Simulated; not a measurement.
# SnH$_{5}$BrO$_{4}$: molecular dynamics (part 1 of 5)

SnH$_{5}$BrO$_{4}$, computed with RKS PBE/def2-SVP.

It belongs to a series of runs on one base structure; here: dynamics from the highest image of the converged band. Figures and captions count atoms from 1; the log counts them from 0 in places.

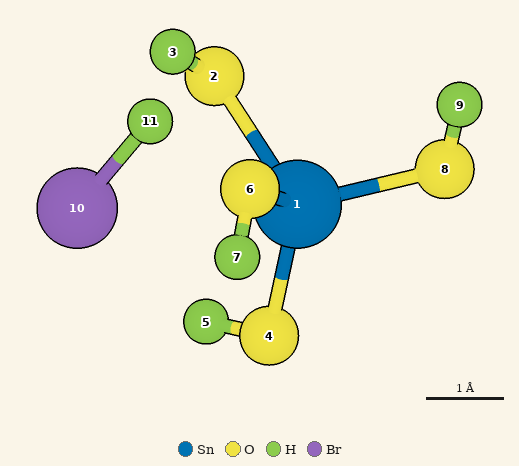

*The starting structure (ball-and-stick view, seen at a tilt; atoms are numbered from 1 in the order of the input). Sticks mark near contacts.*

Bond lengths as drawn: Br–H 1.67 Å, H–O 0.98 to 1.00 Å and O–Sn 1.97 to 2.10 Å.

The input
```yaml
crystal:
  periodic: [false, false, false]
  atoms:
    - { symbol: Sn, position_ang: [-0.172231, -0.334438, -0.034226] }
    - { symbol: O, position_ang: [-0.228187, 0.367501, 1.94937] }
    - { symbol: H, position_ang: [-0.889806, 1.094768, 1.969935] }
    - { symbol: O, position_ang: [1.550499, -0.151067, -0.967942] }
    - { symbol: H, position_ang: [2.08565, 0.448916, -0.374506] }
    - { symbol: O, position_ang: [-1.683036, 0.818813, -0.650889] }
    - { symbol: H, position_ang: [-1.495425, 1.153088, -1.551567] }
    - { symbol: O, position_ang: [-0.653194, -2.256559, 0.058361] }
    - { symbol: H, position_ang: [-1.520809, -2.351514, 0.501492] }
    - { symbol: Br, position_ang: [2.352554, 1.698235, 1.62782] }
    - { symbol: H, position_ang: [0.896186, 0.966355, 1.99915] }
basis:
  gaussian: { orbitals: def2-SVP }
hamiltonian:
  xc: pbe
md:
  timestep: 0.5
  n_steps: 200
  ensemble: nve
  temperature: 100.0
  initial_velocities: maxwell_boltzmann
  seed: 9601
```

Launch command:
```bash
dft run input.yaml --threads 4 --pin off --max-ram 5120MiB --backend cpu --events-out ev --progress --plain --runs-dir out
```

Log
```
Engine: dft, aarch64-unknown-linux-gnu
Functional definition: PBE
  parameter kappa = 0.804
  parameter beta = 0.06672455060314922
  exchange = pbe_x(kappa = kappa, mu = beta*pi^2/3)
  correlation = pbe_c(beta = beta)
1498 factors; their error is unknown
mean field evaluation 1: about -84095.1947 eV, gradient 1.0e2 eV
mean field evaluation 2: about -84003.4636 eV, gradient 2.3e2 eV
mean field evaluation 4: about -84112.7425 eV, gradient 3.4e1 eV
mean field evaluation 8: about -84114.9078 eV, gradient 2.5e-1 eV
mean field evaluation 16: about -84114.8301 eV, gradient 1.9e-3 eV
mean field -84114.83006275 eV, -3091.1629897266 hartree, gradient 1.5e-5 eV, S^2 0.000000; 0 other end points of the search recorded, 0 dependent functions left out
the calculation of the forces begins
reference -84114.83010521 eV, -3091.1629912870 hartree; 47, 47 occupied and 92, 92 virtual orbitals, 1498 factors
md step     0: t =     0.00 fs  T =   100.0 K  F+E_penalty+E_count = -84114.83006275 eV  E_kin = 0.116334 eV  conserved = -84114.71372875 eV  (31 SCF iters)
these checks for a lower state are left out or cut short: starts, cluster_reference, orbital_swaps, neighbouring_geometries, increment
1498 factors; their error is unknown
mean field -84114.82769013 eV, -3091.1629025345 hartree, gradient 1.9e-5 eV, S^2 0.000000; 0 other end points of the search recorded, 0 dependent functions left out
the calculation of the forces begins
reference -84114.82773262 eV, -3091.1629040960 hartree; 47, 47 occupied and 92, 92 virtual orbitals, 1498 factors
md step     1: t =     0.50 fs  T =    98.0 K  F+E_penalty+E_count = -84114.82769013 eV  E_kin = 0.114014 eV  conserved = -84114.71367624 eV  (32 SCF iters)
[... from here on the SCF iterations and repeated set-up lines of each step are left out, up to the last step ...]
md step     2: t =     1.00 fs  T =    93.0 K  F+E_penalty+E_count = -84114.82167629 eV  E_kin = 0.108138 eV  conserved = -84114.71353840 eV  (32 SCF iters)
md step     3: t =     1.50 fs  T =    86.6 K  F+E_penalty+E_count = -84114.81416974 eV  E_kin = 0.100795 eV  conserved = -84114.71337433 eV  (32 SCF iters)
md step     4: t =     2.00 fs  T =    81.2 K  F+E_penalty+E_count = -84114.80772571 eV  E_kin = 0.094471 eV  conserved = -84114.71325470 eV  (32 SCF iters)
md step     5: t =     2.50 fs  T =    78.2 K  F+E_penalty+E_count = -84114.80421114 eV  E_kin = 0.090983 eV  conserved = -84114.71322859 eV  (32 SCF iters)
md step     6: t =     3.00 fs  T =    78.0 K  F+E_penalty+E_count = -84114.80404002 eV  E_kin = 0.090738 eV  conserved = -84114.71330172 eV  (32 SCF iters)
md step     7: t =     3.50 fs  T =    79.6 K  F+E_penalty+E_count = -84114.80608490 eV  E_kin = 0.092649 eV  conserved = -84114.71343579 eV  (32 SCF iters)
md step     8: t =     4.00 fs  T =    81.4 K  F+E_penalty+E_count = -84114.80825890 eV  E_kin = 0.094687 eV  conserved = -84114.71357201 eV  (31 SCF iters)
md step     9: t =     4.50 fs  T =    81.5 K  F+E_penalty+E_count = -84114.80843301 eV  E_kin = 0.094776 eV  conserved = -84114.71365653 eV  (31 SCF iters)
md step    10: t =     5.00 fs  T =    78.8 K  F+E_penalty+E_count = -84114.80528428 eV  E_kin = 0.091625 eV  conserved = -84114.71365890 eV  (32 SCF iters)
md step    11: t =     5.50 fs  T =    73.2 K  F+E_penalty+E_count = -84114.79878812 eV  E_kin = 0.085211 eV  conserved = -84114.71357713 eV  (32 SCF iters)
md step    12: t =     6.00 fs  T =    66.0 K  F+E_penalty+E_count = -84114.79024443 eV  E_kin = 0.076806 eV  conserved = -84114.71343880 eV  (32 SCF iters)
md step    13: t =     6.50 fs  T =    58.9 K  F+E_penalty+E_count = -84114.78183071 eV  E_kin = 0.068535 eV  conserved = -84114.71329535 eV  (32 SCF iters)
md step    14: t =     7.00 fs  T =    53.8 K  F+E_penalty+E_count = -84114.77578380 eV  E_kin = 0.062576 eV  conserved = -84114.71320762 eV  (32 SCF iters)
md step    15: t =     7.50 fs  T =    51.8 K  F+E_penalty+E_count = -84114.77346073 eV  E_kin = 0.060243 eV  conserved = -84114.71321821 eV  (30 SCF iters)
md step    16: t =     8.00 fs  T =    52.7 K  F+E_penalty+E_count = -84114.77468908 eV  E_kin = 0.061362 eV  conserved = -84114.71332753 eV  (31 SCF iters)
md step    17: t =     8.50 fs  T =    55.3 K  F+E_penalty+E_count = -84114.77778102 eV  E_kin = 0.064296 eV  conserved = -84114.71348539 eV  (31 SCF iters)
md step    18: t =     9.00 fs  T =    57.3 K  F+E_penalty+E_count = -84114.78030257 eV  E_kin = 0.066687 eV  conserved = -84114.71361564 eV  (31 SCF iters)
md step    19: t =     9.50 fs  T =    57.2 K  F+E_penalty+E_count = -84114.78024598 eV  E_kin = 0.066591 eV  conserved = -84114.71365471 eV  (30 SCF iters)
md step    20: t =    10.00 fs  T =    54.5 K  F+E_penalty+E_count = -84114.77700460 eV  E_kin = 0.063419 eV  conserved = -84114.71358538 eV  (31 SCF iters)
md step    21: t =    10.50 fs  T =    50.0 K  F+E_penalty+E_count = -84114.77163688 eV  E_kin = 0.058192 eV  conserved = -84114.71344507 eV  (31 SCF iters)
md step    22: t =    11.00 fs  T =    45.5 K  F+E_penalty+E_count = -84114.76629409 eV  E_kin = 0.052989 eV  conserved = -84114.71330510 eV  (31 SCF iters)
md step    23: t =    11.50 fs  T =    42.9 K  F+E_penalty+E_count = -84114.76313377 eV  E_kin = 0.049903 eV  conserved = -84114.71323099 eV  (32 SCF iters)
md step    24: t =    12.00 fs  T =    43.0 K  F+E_penalty+E_count = -84114.76330971 eV  E_kin = 0.050060 eV  conserved = -84114.71324989 eV  (25 SCF iters)
md step    25: t =    12.50 fs  T =    45.7 K  F+E_penalty+E_count = -84114.76654158 eV  E_kin = 0.053199 eV  conserved = -84114.71334233 eV  (32 SCF iters)
md step    26: t =    13.00 fs  T =    49.8 K  F+E_penalty+E_count = -84114.77139670 eV  E_kin = 0.057936 eV  conserved = -84114.71346064 eV  (32 SCF iters)
md step    27: t =    13.50 fs  T =    53.7 K  F+E_penalty+E_count = -84114.77601865 eV  E_kin = 0.062462 eV  conserved = -84114.71355662 eV  (32 SCF iters)
md step    28: t =    14.00 fs  T =    56.1 K  F+E_penalty+E_count = -84114.77888475 eV  E_kin = 0.065284 eV  conserved = -84114.71360034 eV  (32 SCF iters)
md step    29: t =    14.50 fs  T =    56.5 K  F+E_penalty+E_count = -84114.77929397 eV  E_kin = 0.065709 eV  conserved = -84114.71358449 eV  (32 SCF iters)
md step    30: t =    15.00 fs  T =    55.0 K  F+E_penalty+E_count = -84114.77750074 eV  E_kin = 0.063981 eV  conserved = -84114.71351932 eV  (32 SCF iters)
md step    31: t =    15.50 fs  T =    52.5 K  F+E_penalty+E_count = -84114.77455107 eV  E_kin = 0.061123 eV  conserved = -84114.71342811 eV  (32 SCF iters)
md step    32: t =    16.00 fs  T =    50.3 K  F+E_penalty+E_count = -84114.77190047 eV  E_kin = 0.058557 eV  conserved = -84114.71334354 eV  (32 SCF iters)
md step    33: t =    16.50 fs  T =    49.5 K  F+E_penalty+E_count = -84114.77088549 eV  E_kin = 0.057585 eV  conserved = -84114.71330082 eV  (31 SCF iters)
md step    34: t =    17.00 fs  T =    50.6 K  F+E_penalty+E_count = -84114.77216777 eV  E_kin = 0.058842 eV  conserved = -84114.71332555 eV  (31 SCF iters)
md step    35: t =    17.50 fs  T =    53.2 K  F+E_penalty+E_count = -84114.77536068 eV  E_kin = 0.061947 eV  conserved = -84114.71341388 eV  (31 SCF iters)
md step    36: t =    18.00 fs  T =    56.4 K  F+E_penalty+E_count = -84114.77910060 eV  E_kin = 0.065573 eV  conserved = -84114.71352781 eV  (31 SCF iters)
md step    37: t =    18.50 fs  T =    58.5 K  F+E_penalty+E_count = -84114.78164285 eV  E_kin = 0.068033 eV  conserved = -84114.71360947 eV  (31 SCF iters)
md step    38: t =    19.00 fs  T =    58.6 K  F+E_penalty+E_count = -84114.78174180 eV  E_kin = 0.068127 eV  conserved = -84114.71361459 eV  (31 SCF iters)
md step    39: t =    19.50 fs  T =    56.5 K  F+E_penalty+E_count = -84114.77931647 eV  E_kin = 0.065776 eV  conserved = -84114.71354091 eV  (30 SCF iters)
md step    40: t =    20.00 fs  T =    53.3 K  F+E_penalty+E_count = -84114.77548247 eV  E_kin = 0.062052 eV  conserved = -84114.71343036 eV  (32 SCF iters)
md step    41: t =    20.50 fs  T =    50.4 K  F+E_penalty+E_count = -84114.77192154 eV  E_kin = 0.058580 eV  conserved = -84114.71334158 eV  (32 SCF iters)
md step    42: t =    21.00 fs  T =    48.7 K  F+E_penalty+E_count = -84114.76999038 eV  E_kin = 0.056676 eV  conserved = -84114.71331469 eV  (32 SCF iters)
md step    43: t =    21.50 fs  T =    48.8 K  F+E_penalty+E_count = -84114.77010745 eV  E_kin = 0.056757 eV  conserved = -84114.71335040 eV  (32 SCF iters)
md step    44: t =    22.00 fs  T =    50.1 K  F+E_penalty+E_count = -84114.77172644 eV  E_kin = 0.058309 eV  conserved = -84114.71341789 eV  (32 SCF iters)
md step    45: t =    22.50 fs  T =    51.8 K  F+E_penalty+E_count = -84114.77379368 eV  E_kin = 0.060314 eV  conserved = -84114.71347922 eV  (32 SCF iters)
md step    46: t =    23.00 fs  T =    53.1 K  F+E_penalty+E_count = -84114.77532949 eV  E_kin = 0.061819 eV  conserved = -84114.71351066 eV  (31 SCF iters)
md step    47: t =    23.50 fs  T =    53.6 K  F+E_penalty+E_count = -84114.77580825 eV  E_kin = 0.062299 eV  conserved = -84114.71350922 eV  (31 SCF iters)
md step    48: t =    24.00 fs  T =    53.1 K  F+E_penalty+E_count = -84114.77522856 eV  E_kin = 0.061744 eV  conserved = -84114.71348504 eV  (31 SCF iters)
md step    49: t =    24.50 fs  T =    52.0 K  F+E_penalty+E_count = -84114.77396872 eV  E_kin = 0.060518 eV  conserved = -84114.71345106 eV  (31 SCF iters)
md step    50: t =    25.00 fs  T =    50.9 K  F+E_penalty+E_count = -84114.77258673 eV  E_kin = 0.059171 eV  conserved = -84114.71341603 eV  (31 SCF iters)
md step    51: t =    25.50 fs  T =    50.1 K  F+E_penalty+E_count = -84114.77166519 eV  E_kin = 0.058279 eV  conserved = -84114.71338663 eV  (31 SCF iters)
md step    52: t =    26.00 fs  T =    50.1 K  F+E_penalty+E_count = -84114.77168541 eV  E_kin = 0.058313 eV  conserved = -84114.71337245 eV  (31 SCF iters)
md step    53: t =    26.50 fs  T =    51.1 K  F+E_penalty+E_count = -84114.77286973 eV  E_kin = 0.059484 eV  conserved = -84114.71338551 eV  (32 SCF iters)
md step    54: t =    27.00 fs  T =    52.9 K  F+E_penalty+E_count = -84114.77501024 eV  E_kin = 0.061581 eV  conserved = -84114.71342899 eV  (32 SCF iters)
md step    55: t =    27.50 fs  T =    55.0 K  F+E_penalty+E_count = -84114.77743863 eV  E_kin = 0.063952 eV  conserved = -84114.71348686 eV  (32 SCF iters)
md step    56: t =    28.00 fs  T =    56.5 K  F+E_penalty+E_count = -84114.77928356 eV  E_kin = 0.065757 eV  conserved = -84114.71352693 eV  (32 SCF iters)
md step    57: t =    28.50 fs  T =    57.1 K  F+E_penalty+E_count = -84114.77994821 eV  E_kin = 0.066424 eV  conserved = -84114.71352434 eV  (32 SCF iters)
md step    58: t =    29.00 fs  T =    56.7 K  F+E_penalty+E_count = -84114.77947878 eV  E_kin = 0.065997 eV  conserved = -84114.71348147 eV  (30 SCF iters)
md step    59: t =    29.50 fs  T =    56.0 K  F+E_penalty+E_count = -84114.77851822 eV  E_kin = 0.065089 eV  conserved = -84114.71342920 eV  (32 SCF iters)
md step    60: t =    30.00 fs  T =    55.4 K  F+E_penalty+E_count = -84114.77784913 eV  E_kin = 0.064447 eV  conserved = -84114.71340206 eV  (32 SCF iters)
md step    61: t =    30.50 fs  T =    55.4 K  F+E_penalty+E_count = -84114.77788097 eV  E_kin = 0.064468 eV  conserved = -84114.71341261 eV  (32 SCF iters)
md step    62: t =    31.00 fs  T =    55.9 K  F+E_penalty+E_count = -84114.77846286 eV  E_kin = 0.065018 eV  conserved = -84114.71344458 eV  (32 SCF iters)
md step    63: t =    31.50 fs  T =    56.4 K  F+E_penalty+E_count = -84114.77911620 eV  E_kin = 0.065646 eV  conserved = -84114.71347012 eV  (32 SCF iters)
md step    64: t =    32.00 fs  T =    56.7 K  F+E_penalty+E_count = -84114.77944709 eV  E_kin = 0.065976 eV  conserved = -84114.71347139 eV  (32 SCF iters)
md step    65: t =    32.50 fs  T =    56.7 K  F+E_penalty+E_count = -84114.77941644 eV  E_kin = 0.065965 eV  conserved = -84114.71345165 eV  (32 SCF iters)
md step    66: t =    33.00 fs  T =    56.6 K  F+E_penalty+E_count = -84114.77930455 eV  E_kin = 0.065876 eV  conserved = -84114.71342859 eV  (32 SCF iters)
md step    67: t =    33.50 fs  T =    56.8 K  F+E_penalty+E_count = -84114.77945052 eV  E_kin = 0.066030 eV  conserved = -84114.71342025 eV  (32 SCF iters)
md step    68: t =    34.00 fs  T =    57.2 K  F+E_penalty+E_count = -84114.77998181 eV  E_kin = 0.066549 eV  conserved = -84114.71343257 eV  (32 SCF iters)
md step    69: t =    34.50 fs  T =    57.8 K  F+E_penalty+E_count = -84114.78072797 eV  E_kin = 0.067273 eV  conserved = -84114.71345456 eV  (32 SCF iters)
md step    70: t =    35.00 fs  T =    58.4 K  F+E_penalty+E_count = -84114.78137168 eV  E_kin = 0.067902 eV  conserved = -84114.71346930 eV  (31 SCF iters)
md step    71: t =    35.50 fs  T =    58.6 K  F+E_penalty+E_count = -84114.78169754 eV  E_kin = 0.068230 eV  conserved = -84114.71346768 eV  (32 SCF iters)
md step    72: t =    36.00 fs  T =    58.7 K  F+E_penalty+E_count = -84114.78172896 eV  E_kin = 0.068274 eV  conserved = -84114.71345540 eV  (32 SCF iters)
md step    73: t =    36.50 fs  T =    58.6 K  F+E_penalty+E_count = -84114.78164838 eV  E_kin = 0.068202 eV  conserved = -84114.71344627 eV  (32 SCF iters)
md step    74: t =    37.00 fs  T =    58.6 K  F+E_penalty+E_count = -84114.78160663 eV  E_kin = 0.068160 eV  conserved = -84114.71344656 eV  (31 SCF iters)
md step    75: t =    37.50 fs  T =    58.6 K  F+E_penalty+E_count = -84114.78163175 eV  E_kin = 0.068182 eV  conserved = -84114.71344947 eV  (32 SCF iters)
md step    76: t =    38.00 fs  T =    58.7 K  F+E_penalty+E_count = -84114.78170725 eV  E_kin = 0.068259 eV  conserved = -84114.71344779 eV  (32 SCF iters)
md step    77: t =    38.50 fs  T =    58.8 K  F+E_penalty+E_count = -84114.78186069 eV  E_kin = 0.068414 eV  conserved = -84114.71344623 eV  (30 SCF iters)
md step    78: t =    39.00 fs  T =    59.0 K  F+E_penalty+E_count = -84114.78209497 eV  E_kin = 0.068638 eV  conserved = -84114.71345665 eV  (32 SCF iters)
md step    79: t =    39.50 fs  T =    59.1 K  F+E_penalty+E_count = -84114.78222181 eV  E_kin = 0.068739 eV  conserved = -84114.71348266 eV  (32 SCF iters)
md step    80: t =    40.00 fs  T =    58.7 K  F+E_penalty+E_count = -84114.78182557 eV  E_kin = 0.068315 eV  conserved = -84114.71351018 eV  (32 SCF iters)
md step    81: t =    40.50 fs  T =    57.6 K  F+E_penalty+E_count = -84114.78048409 eV  E_kin = 0.066968 eV  conserved = -84114.71351607 eV  (32 SCF iters)
md step    82: t =    41.00 fs  T =    55.5 K  F+E_penalty+E_count = -84114.77811011 eV  E_kin = 0.064622 eV  conserved = -84114.71348785 eV  (32 SCF iters)
md step    83: t =    41.50 fs  T =    53.0 K  F+E_penalty+E_count = -84114.77513426 eV  E_kin = 0.061699 eV  conserved = -84114.71343480 eV  (32 SCF iters)
md step    84: t =    42.00 fs  T =    50.7 K  F+E_penalty+E_count = -84114.77236188 eV  E_kin = 0.058978 eV  conserved = -84114.71338393 eV  (32 SCF iters)
md step    85: t =    42.50 fs  T =    49.2 K  F+E_penalty+E_count = -84114.77056286 eV  E_kin = 0.057198 eV  conserved = -84114.71336444 eV  (32 SCF iters)
md step    86: t =    43.00 fs  T =    48.7 K  F+E_penalty+E_count = -84114.77003042 eV  E_kin = 0.056640 eV  conserved = -84114.71339033 eV  (32 SCF iters)
md step    87: t =    43.50 fs  T =    48.9 K  F+E_penalty+E_count = -84114.77037208 eV  E_kin = 0.056922 eV  conserved = -84114.71345050 eV  (32 SCF iters)
md step    88: t =    44.00 fs  T =    49.1 K  F+E_penalty+E_count = -84114.77067670 eV  E_kin = 0.057163 eV  conserved = -84114.71351382 eV  (32 SCF iters)
md step    89: t =    44.50 fs  T =    48.5 K  F+E_penalty+E_count = -84114.76998748 eV  E_kin = 0.056441 eV  conserved = -84114.71354615 eV  (32 SCF iters)
md step    90: t =    45.00 fs  T =    46.7 K  F+E_penalty+E_count = -84114.76782193 eV  E_kin = 0.054292 eV  conserved = -84114.71352997 eV  (32 SCF iters)
md step    91: t =    45.50 fs  T =    43.8 K  F+E_penalty+E_count = -84114.76443654 eV  E_kin = 0.050962 eV  conserved = -84114.71347489 eV  (32 SCF iters)
md step    92: t =    46.00 fs  T =    40.6 K  F+E_penalty+E_count = -84114.76068645 eV  E_kin = 0.047277 eV  conserved = -84114.71340946 eV  (32 SCF iters)
md step    93: t =    46.50 fs  T =    38.0 K  F+E_penalty+E_count = -84114.75759515 eV  E_kin = 0.044233 eV  conserved = -84114.71336254 eV  (32 SCF iters)
md step    94: t =    47.00 fs  T =    36.6 K  F+E_penalty+E_count = -84114.75590573 eV  E_kin = 0.042556 eV  conserved = -84114.71335013 eV  (32 SCF iters)
md step    95: t =    47.50 fs  T =    36.5 K  F+E_penalty+E_count = -84114.75581672 eV  E_kin = 0.042442 eV  conserved = -84114.71337464 eV  (32 SCF iters)
md step    96: t =    48.00 fs  T =    37.4 K  F+E_penalty+E_count = -84114.75693207 eV  E_kin = 0.043504 eV  conserved = -84114.71342784 eV  (30 SCF iters)
md step    97: t =    48.50 fs  T =    38.6 K  F+E_penalty+E_count = -84114.75838809 eV  E_kin = 0.044895 eV  conserved = -84114.71349320 eV  (32 SCF iters)
md step    98: t =    49.00 fs  T =    39.2 K  F+E_penalty+E_count = -84114.75914257 eV  E_kin = 0.045600 eV  conserved = -84114.71354267 eV  (32 SCF iters)
md step    99: t =    49.50 fs  T =    38.6 K  F+E_penalty+E_count = -84114.75840972 eV  E_kin = 0.044860 eV  conserved = -84114.71354985 eV  (32 SCF iters)
md step   100: t =    50.00 fs  T =    36.6 K  F+E_penalty+E_count = -84114.75607005 eV  E_kin = 0.042566 eV  conserved = -84114.71350412 eV  (32 SCF iters)
md step   101: t =    50.50 fs  T =    33.9 K  F+E_penalty+E_count = -84114.75282602 eV  E_kin = 0.039405 eV  conserved = -84114.71342080 eV  (32 SCF iters)
md step   102: t =    51.00 fs  T =    31.5 K  F+E_penalty+E_count = -84114.74996041 eV  E_kin = 0.036624 eV  conserved = -84114.71333618 eV  (32 SCF iters)
md step   103: t =    51.50 fs  T =    30.5 K  F+E_penalty+E_count = -84114.74877475 eV  E_kin = 0.035484 eV  conserved = -84114.71329089 eV  (32 SCF iters)
md step   104: t =    52.00 fs  T =    31.5 K  F+E_penalty+E_count = -84114.74996332 eV  E_kin = 0.036653 eV  conserved = -84114.71330988 eV  (32 SCF iters)
md step   105: t =    52.50 fs  T =    34.2 K  F+E_penalty+E_count = -84114.75322744 eV  E_kin = 0.039838 eV  conserved = -84114.71338988 eV  (32 SCF iters)
md step   106: t =    53.00 fs  T =    37.7 K  F+E_penalty+E_count = -84114.75733174 eV  E_kin = 0.043832 eV  conserved = -84114.71349939 eV  (32 SCF iters)
md step   107: t =    53.50 fs  T =    40.4 K  F+E_penalty+E_count = -84114.76060513 eV  E_kin = 0.047015 eV  conserved = -84114.71358970 eV  (32 SCF iters)
md step   108: t =    54.00 fs  T =    41.3 K  F+E_penalty+E_count = -84114.76168714 eV  E_kin = 0.048068 eV  conserved = -84114.71361864 eV  (32 SCF iters)
md step   109: t =    54.50 fs  T =    40.1 K  F+E_penalty+E_count = -84114.76017225 eV  E_kin = 0.046601 eV  conserved = -84114.71357171 eV  (32 SCF iters)
md step   110: t =    55.00 fs  T =    37.3 K  F+E_penalty+E_count = -84114.75682771 eV  E_kin = 0.043357 eV  conserved = -84114.71347078 eV  (32 SCF iters)
md step   111: t =    55.50 fs  T =    34.3 K  F+E_penalty+E_count = -84114.75325146 eV  E_kin = 0.039887 eV  conserved = -84114.71336402 eV  (32 SCF iters)
md step   112: t =    56.00 fs  T =    32.5 K  F+E_penalty+E_count = -84114.75112598 eV  E_kin = 0.037824 eV  conserved = -84114.71330158 eV  (32 SCF iters)
```

Run time: the PBE/def2-SVP dynamics run behind this (11 atoms in its input) took 6.1 min (wall time) on 4 threads of Arm Neoverse V1, with a peak memory of 0.21 GiB. The host was shared, so the time is rough. The program was a development build.
